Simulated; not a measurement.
**Run report: SiH3O3F, molecular dynamics (part 1 of 3)**

System: SiH3O3F.
Method: RKS B3LYP/def2-SVP.

It belongs to a series of runs on one base structure; here: dynamics from the start. Figures and captions count atoms from 1; the log counts them from 0 in places.

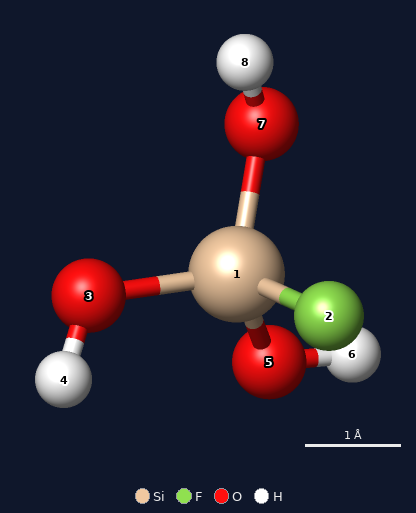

Figure 1. The structure as given in the input (ball-and-stick view, seen at a tilt; atoms are numbered from 1 in the order of the input). Bond lengths as drawn: F–Si 1.62 Å, H–O 0.96 Å and O–Si 1.64 Å.

Input file:
```yaml
crystal:
  periodic: [false, false, false]
  atoms:
    - { symbol: Si, position_ang: [-0.127549, -0.185297, -0.068096] }
    - { symbol: F, position_ang: [-1.4e-05, 0.035634, 1.535712] }
    - { symbol: O, position_ang: [1.333198, -0.65187, -0.648854] }
    - { symbol: H, position_ang: [2.087854, -0.072783, -0.492271] }
    - { symbol: O, position_ang: [-0.59192, 1.225076, -0.762712] }
    - { symbol: H, position_ang: [-1.460166, 1.576081, -0.533962] }
    - { symbol: O, position_ang: [-1.248725, -1.346336, -0.357325] }
    - { symbol: H, position_ang: [-1.085477, -2.229006, -0.005691] }
basis:
  gaussian: { orbitals: def2-SVP }
hamiltonian:
  xc: b3lyp
md:
  timestep: 0.5
  n_steps: 250
  ensemble: nvt_langevin
  temperature: 500.0
  initial_velocities: maxwell_boltzmann
  seed: 749329
  friction: 0.005
```

Machine: 2 threads of Arm Neoverse V1, 24 GiB of memory available, shared host.

Command:
```bash
dft run input.yaml --threads 2 --pin off --max-ram 3072MiB --backend cpu --events-out ev --progress --plain --runs-dir out
```

What the program printed:
```
Engine: dft, aarch64-unknown-linux-gnu
Functional definition: B3LYP
  parameter a0 = 0.2
  parameter ax = 0.72
  parameter ac = 0.81
  exchange = (1 - a0 - ax)*slater_x + ax*b88_x + a0*exact_x
  correlation = (1 - ac)*vwn_rpa_c + ac*lyp_c
883 factors; integrals over basis functions are off by at most 4.4e-4 eV
mean field evaluation 1: about -16769.2384 eV, gradient 8.5e1 eV
mean field evaluation 2: about -16755.1230 eV, gradient 1.2e2 eV
mean field evaluation 4: about -16780.9148 eV, gradient 4.3e0 eV
mean field evaluation 8: about -16780.9467 eV, gradient 1.1e-2 eV
mean field -16780.94674339 eV, -616.6884182853 hartree, gradient 1.7e-5 eV, S^2 0.000000; 0 other end points of the search recorded, 0 dependent functions left out
the calculation of the forces begins
reference -16780.94693414 eV, -616.6884252954 hartree; 25, 25 occupied and 64, 64 virtual orbitals, 883 factors
md step     0: t =     0.00 fs  T =   437.5 K  F+E_penalty+E_count = -16780.94674339 eV  E_kin = 0.452410 eV  (23 SCF iters)
these checks for a lower state are left out or cut short: starts, cluster_reference, orbital_swaps, neighbouring_geometries, increment
883 factors; integrals over basis functions are off by at most 4.4e-4 eV
mean field evaluation 16: about -16780.9311 eV, gradient 4.2e-3 eV
mean field -16780.93710260 eV, -616.6880639927 hartree, gradient 4.2e-5 eV, S^2 0.000000; 0 other end points of the search recorded, 0 dependent functions left out
the calculation of the forces begins
reference -16780.93729337 eV, -616.6880710035 hartree; 25, 25 occupied and 64, 64 virtual orbitals, 883 factors
md step     1: t =     0.50 fs  T =   417.2 K  F+E_penalty+E_count = -16780.93710260 eV  E_kin = 0.431388 eV  (24 SCF iters)
[... from here on the SCF iterations and repeated set-up lines of each step are left out, up to the last step ...]
md step     2: t =     1.00 fs  T =   392.2 K  F+E_penalty+E_count = -16780.91278753 eV  E_kin = 0.405617 eV  (24 SCF iters)
md step     3: t =     1.50 fs  T =   360.9 K  F+E_penalty+E_count = -16780.88297198 eV  E_kin = 0.373150 eV  (24 SCF iters)
md step     4: t =     2.00 fs  T =   323.2 K  F+E_penalty+E_count = -16780.86040278 eV  E_kin = 0.334180 eV  (24 SCF iters)
md step     5: t =     2.50 fs  T =   325.1 K  F+E_penalty+E_count = -16780.85373295 eV  E_kin = 0.336194 eV  (24 SCF iters)
md step     6: t =     3.00 fs  T =   310.4 K  F+E_penalty+E_count = -16780.85744450 eV  E_kin = 0.320984 eV  (24 SCF iters)
md step     7: t =     3.50 fs  T =   320.2 K  F+E_penalty+E_count = -16780.86203640 eV  E_kin = 0.331075 eV  (24 SCF iters)
md step     8: t =     4.00 fs  T =   313.4 K  F+E_penalty+E_count = -16780.85819130 eV  E_kin = 0.324116 eV  (23 SCF iters)
md step     9: t =     4.50 fs  T =   307.6 K  F+E_penalty+E_count = -16780.84025148 eV  E_kin = 0.318112 eV  (23 SCF iters)
md step    10: t =     5.00 fs  T =   257.6 K  F+E_penalty+E_count = -16780.80979256 eV  E_kin = 0.266395 eV  (23 SCF iters)
md step    11: t =     5.50 fs  T =   222.7 K  F+E_penalty+E_count = -16780.77447437 eV  E_kin = 0.230309 eV  (23 SCF iters)
md step    12: t =     6.00 fs  T =   186.6 K  F+E_penalty+E_count = -16780.74281496 eV  E_kin = 0.192989 eV  (23 SCF iters)
md step    13: t =     6.50 fs  T =   163.7 K  F+E_penalty+E_count = -16780.72301687 eV  E_kin = 0.169316 eV  (24 SCF iters)
md step    14: t =     7.00 fs  T =   152.1 K  F+E_penalty+E_count = -16780.71733814 eV  E_kin = 0.157296 eV  (24 SCF iters)
md step    15: t =     7.50 fs  T =   147.0 K  F+E_penalty+E_count = -16780.72216770 eV  E_kin = 0.152005 eV  (24 SCF iters)
md step    16: t =     8.00 fs  T =   165.0 K  F+E_penalty+E_count = -16780.73028151 eV  E_kin = 0.170586 eV  (24 SCF iters)
md step    17: t =     8.50 fs  T =   177.7 K  F+E_penalty+E_count = -16780.73240194 eV  E_kin = 0.183719 eV  (23 SCF iters)
md step    18: t =     9.00 fs  T =   179.8 K  F+E_penalty+E_count = -16780.72381343 eV  E_kin = 0.185979 eV  (23 SCF iters)
md step    19: t =     9.50 fs  T =   170.5 K  F+E_penalty+E_count = -16780.70712727 eV  E_kin = 0.176351 eV  (25 SCF iters)
md step    20: t =    10.00 fs  T =   144.2 K  F+E_penalty+E_count = -16780.69394680 eV  E_kin = 0.149127 eV  (24 SCF iters)
md step    21: t =    10.50 fs  T =   139.5 K  F+E_penalty+E_count = -16780.69524772 eV  E_kin = 0.144299 eV  (24 SCF iters)
md step    22: t =    11.00 fs  T =   153.0 K  F+E_penalty+E_count = -16780.71158878 eV  E_kin = 0.158214 eV  (24 SCF iters)
md step    23: t =    11.50 fs  T =   179.1 K  F+E_penalty+E_count = -16780.73674669 eV  E_kin = 0.185196 eV  (25 SCF iters)
md step    24: t =    12.00 fs  T =   197.4 K  F+E_penalty+E_count = -16780.76079808 eV  E_kin = 0.204179 eV  (25 SCF iters)
md step    25: t =    12.50 fs  T =   213.7 K  F+E_penalty+E_count = -16780.77680528 eV  E_kin = 0.221025 eV  (26 SCF iters)
md step    26: t =    13.00 fs  T =   199.8 K  F+E_penalty+E_count = -16780.78275325 eV  E_kin = 0.206588 eV  (24 SCF iters)
md step    27: t =    13.50 fs  T =   213.0 K  F+E_penalty+E_count = -16780.78016533 eV  E_kin = 0.220210 eV  (24 SCF iters)
md step    28: t =    14.00 fs  T =   221.7 K  F+E_penalty+E_count = -16780.77358681 eV  E_kin = 0.229259 eV  (24 SCF iters)
md step    29: t =    14.50 fs  T =   220.0 K  F+E_penalty+E_count = -16780.76998857 eV  E_kin = 0.227485 eV  (24 SCF iters)
md step    30: t =    15.00 fs  T =   230.2 K  F+E_penalty+E_count = -16780.77479999 eV  E_kin = 0.238032 eV  (25 SCF iters)
md step    31: t =    15.50 fs  T =   249.0 K  F+E_penalty+E_count = -16780.78946551 eV  E_kin = 0.257443 eV  (24 SCF iters)
md step    32: t =    16.00 fs  T =   248.9 K  F+E_penalty+E_count = -16780.80767152 eV  E_kin = 0.257421 eV  (24 SCF iters)
md step    33: t =    16.50 fs  T =   269.4 K  F+E_penalty+E_count = -16780.82195703 eV  E_kin = 0.278578 eV  (24 SCF iters)
md step    34: t =    17.00 fs  T =   271.0 K  F+E_penalty+E_count = -16780.82630886 eV  E_kin = 0.280204 eV  (24 SCF iters)
md step    35: t =    17.50 fs  T =   260.2 K  F+E_penalty+E_count = -16780.81806548 eV  E_kin = 0.269080 eV  (23 SCF iters)
md step    36: t =    18.00 fs  T =   245.4 K  F+E_penalty+E_count = -16780.80036004 eV  E_kin = 0.253806 eV  (23 SCF iters)
md step    37: t =    18.50 fs  T =   239.8 K  F+E_penalty+E_count = -16780.78122129 eV  E_kin = 0.247944 eV  (23 SCF iters)
md step    38: t =    19.00 fs  T =   215.5 K  F+E_penalty+E_count = -16780.76689638 eV  E_kin = 0.222858 eV  (23 SCF iters)
md step    39: t =    19.50 fs  T =   228.0 K  F+E_penalty+E_count = -16780.76082934 eV  E_kin = 0.235765 eV  (24 SCF iters)
md step    40: t =    20.00 fs  T =   239.8 K  F+E_penalty+E_count = -16780.76225057 eV  E_kin = 0.247980 eV  (24 SCF iters)
md step    41: t =    20.50 fs  T =   234.9 K  F+E_penalty+E_count = -16780.76352337 eV  E_kin = 0.242954 eV  (23 SCF iters)
md step    42: t =    21.00 fs  T =   237.2 K  F+E_penalty+E_count = -16780.75640316 eV  E_kin = 0.245262 eV  (24 SCF iters)
md step    43: t =    21.50 fs  T =   229.1 K  F+E_penalty+E_count = -16780.73713237 eV  E_kin = 0.236921 eV  (24 SCF iters)
md step    44: t =    22.00 fs  T =   218.6 K  F+E_penalty+E_count = -16780.70893104 eV  E_kin = 0.226006 eV  (24 SCF iters)
md step    45: t =    22.50 fs  T =   195.2 K  F+E_penalty+E_count = -16780.67926330 eV  E_kin = 0.201862 eV  (24 SCF iters)
md step    46: t =    23.00 fs  T =   195.1 K  F+E_penalty+E_count = -16780.65868192 eV  E_kin = 0.201759 eV  (24 SCF iters)
md step    47: t =    23.50 fs  T =   197.5 K  F+E_penalty+E_count = -16780.65269347 eV  E_kin = 0.204247 eV  (24 SCF iters)
md step    48: t =    24.00 fs  T =   203.8 K  F+E_penalty+E_count = -16780.65929098 eV  E_kin = 0.210742 eV  (25 SCF iters)
md step    49: t =    24.50 fs  T =   210.6 K  F+E_penalty+E_count = -16780.67010373 eV  E_kin = 0.217781 eV  (24 SCF iters)
md step    50: t =    25.00 fs  T =   227.5 K  F+E_penalty+E_count = -16780.67693588 eV  E_kin = 0.235225 eV  (24 SCF iters)
md step    51: t =    25.50 fs  T =   227.6 K  F+E_penalty+E_count = -16780.67342492 eV  E_kin = 0.235381 eV  (24 SCF iters)
md step    52: t =    26.00 fs  T =   222.0 K  F+E_penalty+E_count = -16780.65919489 eV  E_kin = 0.229542 eV  (24 SCF iters)
md step    53: t =    26.50 fs  T =   202.2 K  F+E_penalty+E_count = -16780.63860546 eV  E_kin = 0.209121 eV  (25 SCF iters)
md step    54: t =    27.00 fs  T =   176.2 K  F+E_penalty+E_count = -16780.61997957 eV  E_kin = 0.182254 eV  (25 SCF iters)
md step    55: t =    27.50 fs  T =   170.1 K  F+E_penalty+E_count = -16780.61127143 eV  E_kin = 0.175894 eV  (25 SCF iters)
md step    56: t =    28.00 fs  T =   186.1 K  F+E_penalty+E_count = -16780.61627757 eV  E_kin = 0.192419 eV  (25 SCF iters)
md step    57: t =    28.50 fs  T =   208.2 K  F+E_penalty+E_count = -16780.63295648 eV  E_kin = 0.215335 eV  (24 SCF iters)
md step    58: t =    29.00 fs  T =   224.0 K  F+E_penalty+E_count = -16780.65338599 eV  E_kin = 0.231616 eV  (24 SCF iters)
md step    59: t =    29.50 fs  T =   235.5 K  F+E_penalty+E_count = -16780.66774018 eV  E_kin = 0.243510 eV  (24 SCF iters)
md step    60: t =    30.00 fs  T =   245.7 K  F+E_penalty+E_count = -16780.66878838 eV  E_kin = 0.254116 eV  (25 SCF iters)
md step    61: t =    30.50 fs  T =   231.6 K  F+E_penalty+E_count = -16780.65793824 eV  E_kin = 0.239543 eV  (24 SCF iters)
md step    62: t =    31.00 fs  T =   221.4 K  F+E_penalty+E_count = -16780.64235385 eV  E_kin = 0.228960 eV  (24 SCF iters)
md step    63: t =    31.50 fs  T =   219.4 K  F+E_penalty+E_count = -16780.63088596 eV  E_kin = 0.226852 eV  (24 SCF iters)
md step    64: t =    32.00 fs  T =   231.2 K  F+E_penalty+E_count = -16780.63037496 eV  E_kin = 0.239030 eV  (25 SCF iters)
md step    65: t =    32.50 fs  T =   245.3 K  F+E_penalty+E_count = -16780.64216366 eV  E_kin = 0.253702 eV  (26 SCF iters)
md step    66: t =    33.00 fs  T =   240.2 K  F+E_penalty+E_count = -16780.65967526 eV  E_kin = 0.248372 eV  (25 SCF iters)
md step    67: t =    33.50 fs  T =   234.1 K  F+E_penalty+E_count = -16780.67625085 eV  E_kin = 0.242127 eV  (25 SCF iters)
md step    68: t =    34.00 fs  T =   244.8 K  F+E_penalty+E_count = -16780.68753571 eV  E_kin = 0.253137 eV  (25 SCF iters)
md step    69: t =    34.50 fs  T =   250.8 K  F+E_penalty+E_count = -16780.68888783 eV  E_kin = 0.259311 eV  (25 SCF iters)
md step    70: t =    35.00 fs  T =   235.8 K  F+E_penalty+E_count = -16780.67837158 eV  E_kin = 0.243790 eV  (25 SCF iters)
md step    71: t =    35.50 fs  T =   216.9 K  F+E_penalty+E_count = -16780.66118244 eV  E_kin = 0.224275 eV  (25 SCF iters)
md step    72: t =    36.00 fs  T =   213.1 K  F+E_penalty+E_count = -16780.64709288 eV  E_kin = 0.220347 eV  (26 SCF iters)
md step    73: t =    36.50 fs  T =   209.8 K  F+E_penalty+E_count = -16780.64776703 eV  E_kin = 0.216936 eV  (25 SCF iters)
md step    74: t =    37.00 fs  T =   226.0 K  F+E_penalty+E_count = -16780.66585501 eV  E_kin = 0.233729 eV  (24 SCF iters)
md step    75: t =    37.50 fs  T =   252.1 K  F+E_penalty+E_count = -16780.69036109 eV  E_kin = 0.260690 eV  (25 SCF iters)
md step    76: t =    38.00 fs  T =   272.6 K  F+E_penalty+E_count = -16780.70572674 eV  E_kin = 0.281931 eV  (24 SCF iters)
md step    77: t =    38.50 fs  T =   291.5 K  F+E_penalty+E_count = -16780.70310778 eV  E_kin = 0.301390 eV  (24 SCF iters)
md step    78: t =    39.00 fs  T =   269.5 K  F+E_penalty+E_count = -16780.68411463 eV  E_kin = 0.278651 eV  (24 SCF iters)
md step    79: t =    39.50 fs  T =   252.7 K  F+E_penalty+E_count = -16780.65948187 eV  E_kin = 0.261271 eV  (26 SCF iters)
md step    80: t =    40.00 fs  T =   237.2 K  F+E_penalty+E_count = -16780.64158165 eV  E_kin = 0.245304 eV  (26 SCF iters)
md step    81: t =    40.50 fs  T =   248.1 K  F+E_penalty+E_count = -16780.63957050 eV  E_kin = 0.256588 eV  (26 SCF iters)
md step    82: t =    41.00 fs  T =   253.0 K  F+E_penalty+E_count = -16780.65367199 eV  E_kin = 0.261642 eV  (25 SCF iters)
md step    83: t =    41.50 fs  T =   284.3 K  F+E_penalty+E_count = -16780.67642845 eV  E_kin = 0.293954 eV  (24 SCF iters)
md step    84: t =    42.00 fs  T =   283.0 K  F+E_penalty+E_count = -16780.69853653 eV  E_kin = 0.292613 eV  (25 SCF iters)
md step    85: t =    42.50 fs  T =   294.4 K  F+E_penalty+E_count = -16780.71332123 eV  E_kin = 0.304420 eV  (24 SCF iters)
md step    86: t =    43.00 fs  T =   308.7 K  F+E_penalty+E_count = -16780.71656392 eV  E_kin = 0.319193 eV  (24 SCF iters)
md step    87: t =    43.50 fs  T =   296.9 K  F+E_penalty+E_count = -16780.70687852 eV  E_kin = 0.307022 eV  (24 SCF iters)
md step    88: t =    44.00 fs  T =   294.1 K  F+E_penalty+E_count = -16780.69059754 eV  E_kin = 0.304087 eV  (25 SCF iters)
md step    89: t =    44.50 fs  T =   294.8 K  F+E_penalty+E_count = -16780.67952388 eV  E_kin = 0.304848 eV  (24 SCF iters)
md step    90: t =    45.00 fs  T =   302.1 K  F+E_penalty+E_count = -16780.68598276 eV  E_kin = 0.312344 eV  (24 SCF iters)
md step    91: t =    45.50 fs  T =   313.7 K  F+E_penalty+E_count = -16780.71170425 eV  E_kin = 0.324343 eV  (24 SCF iters)
md step    92: t =    46.00 fs  T =   350.5 K  F+E_penalty+E_count = -16780.74618609 eV  E_kin = 0.362492 eV  (24 SCF iters)
md step    93: t =    46.50 fs  T =   369.9 K  F+E_penalty+E_count = -16780.77316463 eV  E_kin = 0.382473 eV  (23 SCF iters)
md step    94: t =    47.00 fs  T =   380.7 K  F+E_penalty+E_count = -16780.78088904 eV  E_kin = 0.393625 eV  (23 SCF iters)
md step    95: t =    47.50 fs  T =   368.9 K  F+E_penalty+E_count = -16780.76987789 eV  E_kin = 0.381483 eV  (23 SCF iters)
md step    96: t =    48.00 fs  T =   334.0 K  F+E_penalty+E_count = -16780.74957037 eV  E_kin = 0.345424 eV  (24 SCF iters)
md step    97: t =    48.50 fs  T =   322.2 K  F+E_penalty+E_count = -16780.73415712 eV  E_kin = 0.333131 eV  (24 SCF iters)
md step    98: t =    49.00 fs  T =   314.7 K  F+E_penalty+E_count = -16780.73270562 eV  E_kin = 0.325393 eV  (24 SCF iters)
md step    99: t =    49.50 fs  T =   319.0 K  F+E_penalty+E_count = -16780.74374386 eV  E_kin = 0.329831 eV  (24 SCF iters)
md step   100: t =    50.00 fs  T =   318.8 K  F+E_penalty+E_count = -16780.76118925 eV  E_kin = 0.329616 eV  (24 SCF iters)
md step   101: t =    50.50 fs  T =   344.2 K  F+E_penalty+E_count = -16780.77743884 eV  E_kin = 0.355906 eV  (23 SCF iters)
md step   102: t =    51.00 fs  T =   334.6 K  F+E_penalty+E_count = -16780.78571732 eV  E_kin = 0.346017 eV  (24 SCF iters)
md step   103: t =    51.50 fs  T =   325.6 K  F+E_penalty+E_count = -16780.78011425 eV  E_kin = 0.336695 eV  (24 SCF iters)
md step   104: t =    52.00 fs  T =   298.0 K  F+E_penalty+E_count = -16780.76239758 eV  E_kin = 0.308156 eV  (24 SCF iters)
md step   105: t =    52.50 fs  T =   266.9 K  F+E_penalty+E_count = -16780.74133428 eV  E_kin = 0.276043 eV  (24 SCF iters)
md step   106: t =    53.00 fs  T =   260.9 K  F+E_penalty+E_count = -16780.72504403 eV  E_kin = 0.269798 eV  (23 SCF iters)
md step   107: t =    53.50 fs  T =   267.2 K  F+E_penalty+E_count = -16780.72162270 eV  E_kin = 0.276258 eV  (23 SCF iters)
md step   108: t =    54.00 fs  T =   275.4 K  F+E_penalty+E_count = -16780.72975923 eV  E_kin = 0.284822 eV  (23 SCF iters)
md step   109: t =    54.50 fs  T =   283.2 K  F+E_penalty+E_count = -16780.74144445 eV  E_kin = 0.292835 eV  (23 SCF iters)
md step   110: t =    55.00 fs  T =   290.1 K  F+E_penalty+E_count = -16780.74711755 eV  E_kin = 0.300030 eV  (23 SCF iters)
md step   111: t =    55.50 fs  T =   269.4 K  F+E_penalty+E_count = -16780.73858221 eV  E_kin = 0.278531 eV  (23 SCF iters)
```

Timing: the B3LYP/def2-SVP dynamics run behind this (8 atoms in its input) took 7.1 min of wall time on 2 threads of Arm Neoverse V1. The machine was shared, and the program was a development build.
